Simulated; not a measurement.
# The antimonene bilayer (AB) between two gates

Aim: screening and gap of the neutral antimonene bilayer (AB) between oppositely charged gates.

Method: plane-wave DFT, PBE-D3(BJ), built-in PAW.

### Step 1. The structure

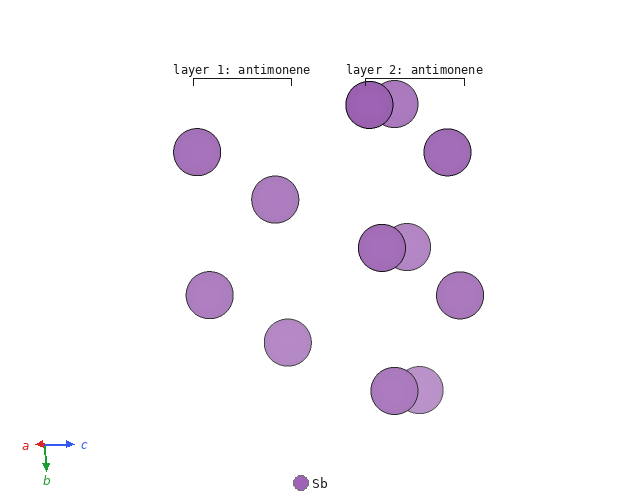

The cell as given, from the side, with the c axis across the page (antimony purple). 1×2×1 cells are drawn. Some periodic images of atoms are drawn too.

The cell holds 4 atoms: 4 Sb. Its edges and angles: a = 4.120 Å, b = 4.120 Å, c = 43.600 Å, α = 90.0°, β = 90.0°, γ = 120.0°. Regions: layer 1: antimonene, 2 atoms (2 Sb); layer 2: antimonene, 2 atoms (2 Sb). Vacuum lies along c.

### Step 2. Relaxation

The starting cell is a guess, so the in-plane lattice and the atoms are relaxed first, with the slab cut off from its images along the normal.

The input, input.yaml:

```yaml
crystal:
  lattice:
    - [4.12, 0.0, 0.0]
    - [-2.06, 3.5680246636, 0.0]
    - [0.0, 0.0, 43.5999999986]
  atoms:
    - { symbol: Sb, position: [0.6666666667, 0.3333333333, 0.4277522936] }
    - { symbol: Sb, position: [0.3333333333, 0.6666666667, 0.4655963303] }
    - { symbol: Sb, position: [0.0, 0.0, 0.5344036697] }
    - { symbol: Sb, position: [0.6666666667, 0.3333333333, 0.5722477064] }
  periodic: [true, true, false]
kpoints:
  mp_grid: { grid: [12, 12, 1] }
hamiltonian:
  xc: pbe
  dispersion: d3bj
scf:
  occupations: { method: fermi_dirac, width: 0.05 }
  convergence: { dr2_threshold: 1.0e-09 }
relax:
  f_tol: 0.004
  max_steps: 90
  cell: {}
output:
  write_potential: true
  write_density: true
  volumetric_format: npy
```

Run with:

```sh
dft run input.yaml --threads 4 --pin off --max-ram 16384MiB --backend cpu --events-out ev --progress --plain --runs-dir out
```

Numbers of over 12 decimals in the logs are rounded to 6 here.

The log of the run:

```text
Warning: relax.cell: scf.convergence.dr2_threshold = 1e-9 eV is looser than the 1.50551394521e-10 eV advised for a relaxation that steers and ends on the stress (1e-10 eV for each atom of the cell: 4, times the square of relax.cell.stress_2d_tol = 0.05 N/m over 16.3 Å (the atoms' height at the walk's start and 5 Å past either face), 3.067e-2 GPa, over a crystal's default 0.05). What an SCF threshold leaves in a stress goes as its square root, and in the free energy as the threshold itself, and one threshold admits the most on a small cell: [figures from the program's tests cut] Set scf.convergence.dr2_threshold to 1.50551394521e-10 eV or tighter. [rest of the remark cut]
Engine: dft, aarch64-unknown-linux-gnu
Pseudopotentials: kind: paw
Pseudopotential: Sb, paw, valence charge 15, recommended cutoff 420 eV (normal), Sb.paw
Functional definition: PBE
  parameter kappa = 0.804
  parameter beta = 0.066725
  exchange = pbe_x(kappa = kappa, mu = beta*pi^2/3)
  correlation = pbe_c(beta = beta)
Crystal: 4 atoms, lattice volume = 640.931 Å³
Basis set: ecut = 420 eV, 12397 PW (Γ), exchange–correlation on 60×60×600 points (8 copies of the dense FFT grid, shifted against one another)
Bands: 36, of which v1, the nominal top of the filled ones, is band 30 counted from 1 (29 counted from 0)
Symmetry: 12 space group operations
Space group: P-3m1 (ITA 164), of the structure as read, at distance tolerance 8.6e-5 Å
k-points: 19 of 144
Non-local potential: Sb, projectors of the file, l = 0: 2, l = 1: 2, l = 2: 2, l = 3: 2
PAW form: soft (Blöchl's): semilocal exchange-correlation on the pseudo side does not see the compensation charge
PAW one-centre angular grid: Sb, 590 points (default); XC on 64 Gauss nodes
Initial density: superposition of atomic densities (neutral atoms: chi_scale 0, normalization atom), corrected by the library's trained network
Initial wavefunctions: pseudopotential atomic-orbital guess
Functional: x = pbe(κ = 0.804, μ = 0.219515), c = pbe(β = 0.066725)
SCF iter   1: F=—  HF=-25938.927113 eV  |F-HF|=—  |Δ(HF+E_count)|=         —  Δρ=6.91e-4  dr2=3.01e-3  ethr=1.77e-3  ⟨swp⟩=15.4  Hψ=4365  notcnv=0
preconditioner: auto → Resta (q_TF=auto, 1.838 Å⁻¹)  ε∞=1.8  [insulator: Δε(μ)=0.423 eV  Ē_g=7.318 eV  σ=0.050 eV  W_gap=0.97  n_scr=66 (ndim 8)  ℏωp=6.6 eV  f_vac=0.759  D(μ)=0.06/eV (n_scr^D=0)  ε∞_Penn≈1.8  vacuum switching on, ρ_ref=3.9e-3 e/Å³]
SCF iter   2: F=—  HF=-25938.923665 eV  |F-HF|=—  |Δ(HF+E_count)|=   3.45e-3  Δρ=3.96e-4  dr2=1.85e-3  ethr=5.01e-6  ⟨swp⟩=4.4  Hψ=2149  notcnv=0  defer=7
SCF iter   3: F=—  HF=-25938.924395 eV  |F-HF|=—  |Δ(HF+E_count)|=   7.30e-4  Δρ=2.67e-4  dr2=3.30e-3  ethr=3.08e-6  ⟨swp⟩=3.3  Hψ=1379  notcnv=0  defer=7
SCF iter   4: F=—  HF=-25938.924303 eV  |F-HF|=—  |Δ(HF+E_count)|=   9.19e-5  Δρ=1.04e-4  dr2=1.49e-4  ethr=3.08e-6  ⟨swp⟩=2.3  Hψ=799  notcnv=0  defer=7
SCF iter   5: F=—  HF=-25938.924373 eV  |F-HF|=—  |Δ(HF+E_count)|=   6.94e-5  Δρ=3.23e-5  dr2=6.13e-6  ethr=2.49e-7  ⟨swp⟩=2.9  Hψ=944  notcnv=0  defer=7
SCF iter   6: F=—  HF=-25938.924390 eV  |F-HF|=—  |Δ(HF+E_count)|=   1.67e-5  Δρ=6.17e-6  dr2=4.38e-7  ethr=1.02e-8  ⟨swp⟩=3.8  Hψ=1489  notcnv=0  defer=7
SCF iter   7: F=—  HF=-25938.924368 eV  |F-HF|=—  |Δ(HF+E_count)|=   2.14e-5  Δρ=1.30e-6  dr2=1.05e-8  ethr=7.30e-10  ⟨swp⟩=3.6  Hψ=1343  notcnv=0  defer=7
SCF iter   8: F=—  HF=-25938.924368 eV  |F-HF|=—  |Δ(HF+E_count)|=   4.19e-8  Δρ=3.89e-7  dr2=1.04e-9  ethr=1.74e-11  ⟨swp⟩=3.0  Hψ=1406  notcnv=0  defer=7
SCF iter   9: F=-25938.924368 eV  HF=-25938.924368 eV  |F-HF|=4.66e-10  |Δ(HF+E_count)|=    0.00e0  Δρ=8.54e-8  dr2=4.14e-11  ethr=1.67e-12  ⟨swp⟩=11.2  Hψ=4594  notcnv=0
SCF 1 converged in 9 iterations: F = -25938.924368 eV  dr2 = 4.14e-11
  greatest PAW one-centre occupation: 0.996 electrons in one spin orbital (limit 2), on the Sb atom at site 2 (counted from 0), in its partial waves of l = 2
relax step   1: F+E_penalty+E_count = -25938.92436825 eV  Δ(F+E_penalty+E_count) = +0.000e0 eV  max|allowed force component| = 2.557e-1 eV/Å  Δτ_max = 0.0000 Å  P = -0.430 N/m  Ω = 640.931 Å³  fix = [c, alpha, beta]  reactions: c -0.000 N/m  (9 SCF iters, accepted)
Crystal: 4 atoms, lattice volume = 640.989 Å³
Initial density: handed on by an earlier stage of this run
Initial wavefunctions: those handed on with the density
iter 1 solved again at ethr=8.75e-5 eV; its pass at ethr=3.10e-3 eV (dr2=5.25e-2 eV) is discarded
SCF iter   1: F=—  HF=-25938.979610 eV  |F-HF|=—  |Δ(HF+E_count)|=         —  Δρ=3.60e-3  dr2=5.32e-2  ethr=8.75e-5  ⟨swp⟩=2.3  Hψ=4413  notcnv=0
preconditioner: auto → LDOS  [insulator: Δε(μ)=0.220 eV  Ē_g=7.515 eV  σ=0.050 eV  W_gap=0.80  n_scr=66 (ndim 8)  ℏωp=6.6 eV  f_vac=0.768  D(μ)=0.40/eV (n_scr^D=4)  ε∞_Penn≈1.8  β→1.0]
SCF iter   2: F=—  HF=-25938.992181 eV  |F-HF|=—  |Δ(HF+E_count)|=   1.26e-2  Δρ=1.17e-3  dr2=1.05e-1  ethr=8.75e-5  ⟨swp⟩=3.8  Hψ=1400  notcnv=0
SCF iter   3: F=—  HF=-25938.986392 eV  |F-HF|=—  |Δ(HF+E_count)|=   5.79e-3  Δρ=1.07e-3  dr2=6.57e-2  ethr=8.75e-5  ⟨swp⟩=4.7  Hψ=1591  notcnv=0
SCF iter   4: F=—  HF=-25938.980054 eV  |F-HF|=—  |Δ(HF+E_count)|=   6.34e-3  Δρ=3.93e-4  dr2=9.45e-3  ethr=8.75e-5  ⟨swp⟩=2.0  Hψ=850  notcnv=0
SCF iter   5: F=—  HF=-25938.978852 eV  |F-HF|=—  |Δ(HF+E_count)|=   1.20e-3  Δρ=1.06e-4  dr2=6.79e-4  ethr=1.58e-5  ⟨swp⟩=2.2  Hψ=868  notcnv=0
SCF iter   6: F=—  HF=-25938.978769 eV  |F-HF|=—  |Δ(HF+E_count)|=   8.39e-5  Δρ=1.64e-5  dr2=1.35e-5  ethr=1.13e-6  ⟨swp⟩=2.4  Hψ=933  notcnv=0
SCF iter   7: F=—  HF=-25938.978772 eV  |F-HF|=—  |Δ(HF+E_count)|=   3.30e-6  Δρ=2.51e-6  dr2=1.31e-7  ethr=2.24e-8  ⟨swp⟩=3.2  Hψ=1283  notcnv=0
SCF iter   8: F=—  HF=-25938.978753 eV  |F-HF|=—  |Δ(HF+E_count)|=   1.91e-5  Δρ=7.17e-7  dr2=1.11e-8  ethr=2.19e-10  ⟨swp⟩=3.5  Hψ=1431  notcnv=0
SCF iter   9: F=-25938.978753 eV  HF=-25938.978753 eV  |F-HF|=1.32e-9  |Δ(HF+E_count)|=   7.09e-9  Δρ=1.71e-7  dr2=6.15e-10  ethr=1.67e-12  ⟨swp⟩=10.5  Hψ=5745  notcnv=0
SCF 2 converged in 9 iterations: F = -25938.978753 eV  dr2 = 6.15e-10
relax step   2: F+E_penalty+E_count = -25938.97875276 eV  Δ(F+E_penalty+E_count) = -5.438e-2 eV  max|allowed force component| = 3.368e-1 eV/Å  Δτ_max = 0.1922 Å  P = +0.899 N/m  Ω = 640.989 Å³  energy of the carried Pulay correction = -2.168e-6 eV  fix = [c, alpha, beta]  reactions: c +0.000 N/m  (9 SCF iters, accepted)
Crystal: 4 atoms, lattice volume = 644.360 Å³
Basis set: ecut = 420 eV, 12421 PW (Γ), exchange–correlation on 60×60×600 points (8 copies of the dense FFT grid, shifted against one another)
[...]
SCF iter   6: F=—  HF=-25939.022829 eV  |F-HF|=—  |Δ(HF+E_count)|=   2.51e-5  Δρ=1.44e-5  dr2=3.99e-6  ethr=3.39e-7  ⟨swp⟩=2.8  Hψ=914  notcnv=0
SCF iter   7: F=—  HF=-25939.022800 eV  |F-HF|=—  |Δ(HF+E_count)|=   2.82e-5  Δρ=2.67e-6  dr2=5.81e-8  ethr=6.64e-9  ⟨swp⟩=3.2  Hψ=1471  notcnv=0
SCF iter   8: F=—  HF=-25939.022800 eV  |F-HF|=—  |Δ(HF+E_count)|=   1.26e-7  Δρ=1.14e-6  dr2=1.34e-8  ethr=9.69e-11  ⟨swp⟩=3.2  Hψ=1462  notcnv=0
SCF iter   9: F=-25939.022800 eV  HF=-25939.022800 eV  |F-HF|=3.03e-9  |Δ(HF+E_count)|=   3.09e-9  Δρ=2.50e-7  dr2=5.11e-10  ethr=1.67e-12  ⟨swp⟩=11.3  Hψ=5952  notcnv=0
SCF 3 converged in 9 iterations: F = -25939.022800 eV  dr2 = 5.11e-10
relax step   3: F+E_penalty+E_count = -25939.02280044 eV  Δ(F+E_penalty+E_count) = -4.405e-2 eV  max|allowed force component| = 1.859e-1 eV/Å  Δτ_max = 0.1970 Å  P = +1.510 N/m  Ω = 644.360 Å³  energy of the carried Pulay correction = -1.288e-4 eV  fix = [c, alpha, beta]  reactions: c +0.000 N/m  (9 SCF iters, accepted)
[...]
relax step   4: F+E_penalty+E_count = -25939.03539064 eV  Δ(F+E_penalty+E_count) = -1.259e-2 eV  max|allowed force component| = 9.158e-3 eV/Å  Δτ_max = 0.0111 Å  P = +0.768 N/m  Ω = 650.633 Å³  energy of the carried Pulay correction = -3.627e-4 eV  fix = [c, alpha, beta]  reactions: c +0.000 N/m  (7 SCF iters, accepted)
[...]
relax step   5: F+E_penalty+E_count = -25939.04078818 eV  Δ(F+E_penalty+E_count) = -5.398e-3 eV  max|allowed force component| = 8.839e-2 eV/Å  Δτ_max = 0.0423 Å  P = +0.197 N/m  Ω = 663.371 Å³  energy of the carried Pulay correction = -8.307e-4 eV  fix = [c, alpha, beta]  reactions: c +0.000 N/m  (8 SCF iters, accepted)
[...]
relax step   6: F+E_penalty+E_count = -25939.04182818 eV  Δ(F+E_penalty+E_count) = -1.040e-3 eV  max|allowed force component| = 5.765e-3 eV/Å  Δτ_max = 0.0111 Å  P = -0.010 N/m  Ω = 663.960 Å³  energy of the carried Pulay correction = -8.521e-4 eV  fix = [c, alpha, beta]  reactions: c -0.000 N/m  (7 SCF iters, accepted)
[...]
relax step   7: F+E_penalty+E_count = -25939.04183513 eV  Δ(F+E_penalty+E_count) = -6.942e-6 eV  max|allowed force component| = 3.858e-3 eV/Å  Δτ_max = 0.0031 Å  P = -0.006 N/m  Ω = 663.775 Å³  energy of the carried Pulay correction = -8.454e-4 eV  fix = [c, alpha, beta]  reactions: c -0.000 N/m  (6 SCF iters, accepted)
Initial wavefunctions: pseudopotential atomic-orbital guess (no wavefunctions were taken with the density)
iter 1 solved again at ethr=1.42e-6 eV; its pass at ethr=3.10e-3 eV (dr2=8.53e-4 eV) is discarded
SCF iter   1: F=—  HF=-25939.042813 eV  |F-HF|=—  |Δ(HF+E_count)|=         —  Δρ=1.40e-5  dr2=1.93e-7  ethr=1.42e-6  ⟨swp⟩=4.7  Hψ=6684  notcnv=0
eigensolver tolerance schedule: the retry pair's looser diagonalisation over-reported the residual by 4422.89 of it (diagonalisation noise at an unbounded share of the residual, at the tolerance the schedule requests for it); recorded, not acted on — ethr = c·dr2/N_el stays at c = 1.0e-1
preconditioner: auto → LDOS  [insulator: Δε(μ)=0.196 eV  Ē_g=7.582 eV  σ=0.050 eV  W_gap=0.74  n_scr=78 (ndim 8)  ℏωp=6.4 eV  f_vac=0.777  D(μ)=0.51/eV (n_scr^D=4)  ε∞_Penn≈1.7  β→1.0]
SCF iter   2: F=—  HF=-25939.042627 eV  |F-HF|=—  |Δ(HF+E_count)|=   1.86e-4  Δρ=3.75e-6  dr2=7.74e-8  ethr=3.21e-10  ⟨swp⟩=5.2  Hψ=2209  notcnv=0
SCF iter   3: F=—  HF=-25939.042627 eV  |F-HF|=—  |Δ(HF+E_count)|=   8.03e-8  Δρ=7.57e-7  dr2=4.68e-9  ethr=1.29e-10  ⟨swp⟩=2.3  Hψ=1277  notcnv=0
SCF iter   4: F=—  HF=-25939.042627 eV  |F-HF|=—  |Δ(HF+E_count)|=   3.73e-8  Δρ=4.30e-7  dr2=1.29e-8  ethr=1.67e-12  ⟨swp⟩=18.1  Hψ=5817  notcnv=0
SCF iter   5: F=-25939.042627 eV  HF=-25939.042627 eV  |F-HF|=1.46e-10  |Δ(HF+E_count)|=   1.54e-9  Δρ=9.48e-8  dr2=8.03e-11  ethr=1.67e-12  ⟨swp⟩=8.8  Hψ=4428  notcnv=0
SCF 8 converged in 5 iterations: F = -25939.042627 eV  dr2 = 8.03e-11
relax step   8: F+E_penalty+E_count = -25939.04262670 eV  Δ(F+E_penalty+E_count) = -7.916e-4 eV  max|allowed force component| = 3.805e-3 eV/Å  Δτ_max = 0.0000 Å  P = -0.010 N/m  Ω = 663.775 Å³  fix = [c, alpha, beta]  reactions: c -0.000 N/m  stress off target by 1.02e-2 N/m on what of the cell is left free  SCF on the basis re-selected at this cell (its energy is not comparable with the rows above)  (5 SCF iters)
basis re-selected at this cell: Δ(F+E_penalty+E_count) = -7.916e-4 eV, ΔP = -0.004 N/m vs the last step (what re-selecting the basis moved, of the pressure what is left beyond the Pulay correction that the steps carried, after the strain that the cell walked since its last selection, with what the two solves' SCF thresholds leave and, on support functions, any second-order correction that the steps lacked; it is no m [...]
WARN: The output density's exchange-correlation potential varies sharply where the density is thin. Do not read a vacuum level from v_tot or v_xc, or from such a field of the output density. On a cell that repeats whose density bears no net charge and no dipole along the vacuum's axis use v_es (v_loc + v_h of the components); under efield.dipole_correction with no amplitude use v_es + v_field, which holds any externa [...]
SCF converged after 5 iterations
Free energy (F): -25939.042627 eV
Harris-Foulkes:  -25939.042627 eV  (|F-HF|=1.46e-10)
Internal energy: -25939.037955 eV  (E = F + TS)
E sigma→0 (E₀):  -25939.040291 eV
Entropy (-TS):   -0.004672 eV (-1.168 meV/atom)
Fermi energy:    -3.911567 eV
--- Per-component energies (eV) ---
  E_band       = -1521.684050
  E_kinetic    = 826.931600
  E_local      = -186617.501336  (includes V_loc(G=0)·N_el)
  E_nonlocal   = 1448.727729
  E_hartree    = 92590.560299
  E_xc         = -552.798643
  E_vxc        = -383.521211  (∫ρ·V_xc dr)
  E_paw        = -18301.219406  (= ΣΔE_a)
  E_vpaw       = -1977.441679  (= ΣTr[D̂ρ^β])
  E_aug_tail   = -0.000006  (compensation charges beyond the density's cutoff)
  E_ewald      = 84667.613244
  E_disp       = -1.351435  (pairwise vdW)
  E_smearing   = -0.004672  (= −TS)
  E_closure    = 0.000000  (closes the sum)
  Σ components = -25939.042627   (vs F -25939.042627, Δ=0.00e0)
--- Forces (eV/Å), atoms counted from 1 ---
  atom   1  Sb     0.00000000     0.00000000     0.00008836
  atom   2  Sb     0.00000000     0.00000000     0.00380452
  atom   3  Sb    -0.00000000    -0.00000000    -0.00380452
  atom   4  Sb    -0.00000000    -0.00000000    -0.00008836
  max |Σ_I F_I| component: 1.39e-17 eV/Å
--- 2D stress c σ (N/m, compression-positive) ---
       -0.010185      -0.000000       0.000000
       -0.000000      -0.010185      -0.000000
        0.000000       0.000000       0.000000
  P = ½ c Tr σ = -0.0102 N/m
--- Band table (eV; the first three rows and the last of 19) ---
  k-point 0: bands = [... 26 lower, -5.3822, -5.0779, -5.0779, -4.3110, -3.7578, -2.9057, -2.9057, -2.0219, ... 2 higher]
  k-point 1: bands = [... 26 lower, -5.6193, -5.5543, -5.1429, -3.9940, -3.4559, -2.8617, -2.7580, -2.0461, ... 2 higher]
  k-point 2: bands = [... 26 lower, -6.0570, -5.6339, -5.3980, -4.6200, -3.1921, -2.4922, -2.4801, -1.7980, ... 2 higher]
  k-point 18: bands = [... 26 lower, -7.4250, -6.6507, -6.6507, -6.0734, -2.9168, -2.9168, -2.2244, -0.4466, ... 2 higher]
  the weakly bound empty levels are not read free of the cell's end (no_gap_told)
--- Relaxed structure (7 steps of the walk, 7 accepted, 1 SCFs on fresh bases) ---
  F+E_penalty+E_count = -25939.04262670 eV   max|allowed force component| = 3.805e-3 eV/Å   (the final SCF, on the basis selected at the relaxed cell)
  cell:  # Å, volume = 663.7750 Å³
    - [4.192778, 0.0, 0.0]
    - [-2.096389, 3.631052, 0.0]
    - [0.0, 0.0, 43.5999999986]
  atoms:
    - { symbol: Sb, position: [0.666667, 0.333333, 0.437077] }
    - { symbol: Sb, position: [0.333333, 0.666667, 0.473405] }
    - { symbol: Sb, position: [2.3129646340972114e-18, 1.3877787809430044e-17, 0.526595] }
    - { symbol: Sb, position: [0.666667, 0.333333, 0.562923] }
```

It took 62 s on 4 threads of Arm Neoverse V1, shared host; peak memory 1.2 GiB; 4.1 min of CPU time.

Step by step:

| step | energy less that of the first step (eV) | largest force component (eV/Å) | volume (Å³) |
| --- | --- | --- | --- |
| 1 | 0.0000 | 0.2557 | 640.93 |
| 2 | -0.0544 | 0.3368 | 640.99 |
| 3 | -0.0984 | 0.1859 | 644.36 |
| 4 | -0.1110 | 0.0092 | 650.63 |
| 5 | -0.1164 | 0.0884 | 663.37 |
| 6 | -0.1175 | 0.0058 | 663.96 |
| 7 | -0.1175 | 0.0039 | 663.77 |
| 8* | -0.1183 | 0.0038 | 663.77 |

Relaxation steps marked * repeat the geometry before them on a plane-wave basis chosen anew for their cell, so energy and pressure can jump there.

Forces are held to the 12 operations that the run works with; a distortion that breaks them can't arise in this run.

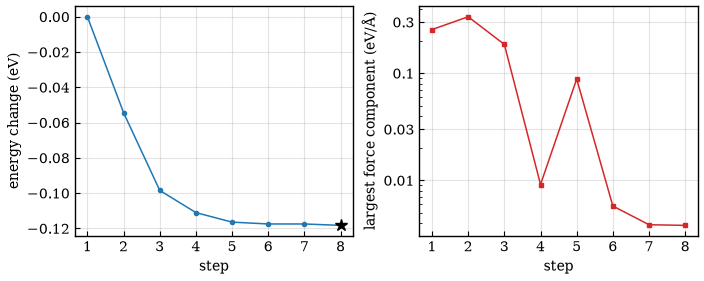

Energy and largest force along the relaxation. Stars mark steps on a basis chosen anew.

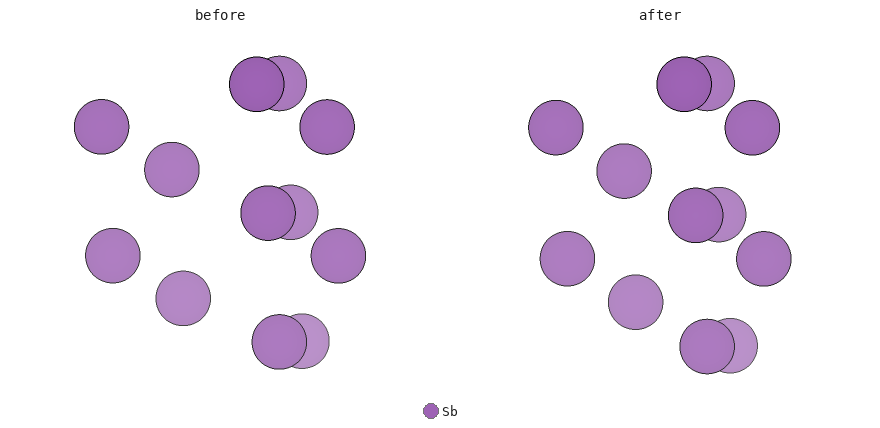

The structure before and after the relaxation, drawn at the same scale.

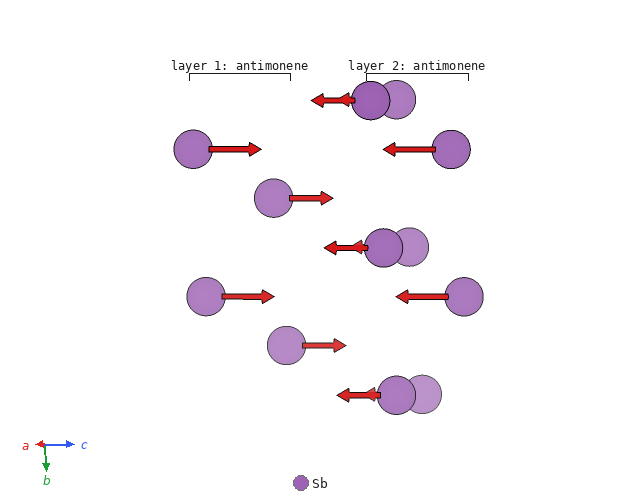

Displacements in the relaxation, exaggerated, measured against the changing cell; the longest in the cell stands for 0.41 Å. 1×2×1 cells are drawn. Some periodic images of atoms are drawn too.

| cell as run | before | after | change |
| --- | --- | --- | --- |
| a (Å) | 4.120 | 4.193 | +1.8 % |
| b (Å) | 4.120 | 4.193 | +1.8 % |

The atoms that moved most (Å, along periodic axes as changes of fractional coordinates times the final cell, across vacuum about the mean position):

```csv
atom,dx,dy,dz,length
Sb1,0.000,0.000,0.407,0.407
Sb4,0.000,0.000,-0.407,0.407
Sb2,0.000,0.000,0.340,0.340
Sb3,0.000,0.000,-0.340,0.340
```

The relaxed structure:

```xyz
4
Lattice="4.1928 0.0000 0.0000 -2.0964 3.6311 0.0000 0.0000 0.0000 43.6000" Properties=species:S:1:pos:R:3
Sb    2.0964    1.2104   19.0566
Sb    0.0000    2.4207   20.6405
Sb    0.0000    0.0000   22.9595
Sb    2.0964    1.2104   24.5434
```

This step gave:

```
energy at zero smearing : -25939.0403 eV
```

The lattice constant a goes from 4.120 to 4.193 Å.

(Part 1 of 3 ends here.)

[Logs are printed without paths, hosts, clocks, repeated set-up lines and the standing remarks that a program may print on its own settings, such as how far it seeks lower states.]

[Hosts, paths, dates, database ids (printed as entryN), source tags and the programs' standing remarks are cut or masked in the printed files.]

[Maps of the electrostatic potential energy from the program leave out the sawtooth potential of an applied field or a dipole correction, so their vacuum need not be flat; planar profiles and work functions include it.]
